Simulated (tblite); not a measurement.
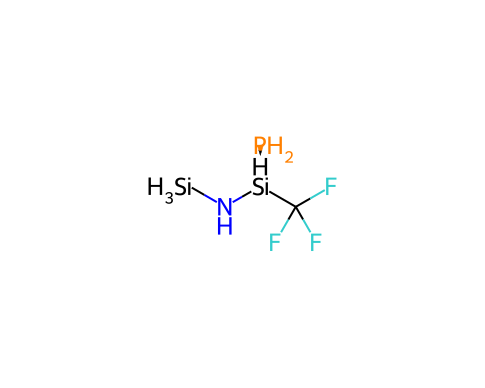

Figure made from data computed with tblite.

Skeletal drawing of a molecule.

Transcribe the drawing into SMILES.

Answer. FC(F)(F)[Si@H](P)N[SiH3]

What is the molecular formula?

Answer. CH7F3NPSi2.

An optimisation with GFN2-xTB gave a structure of which point group?

Answer. C1.
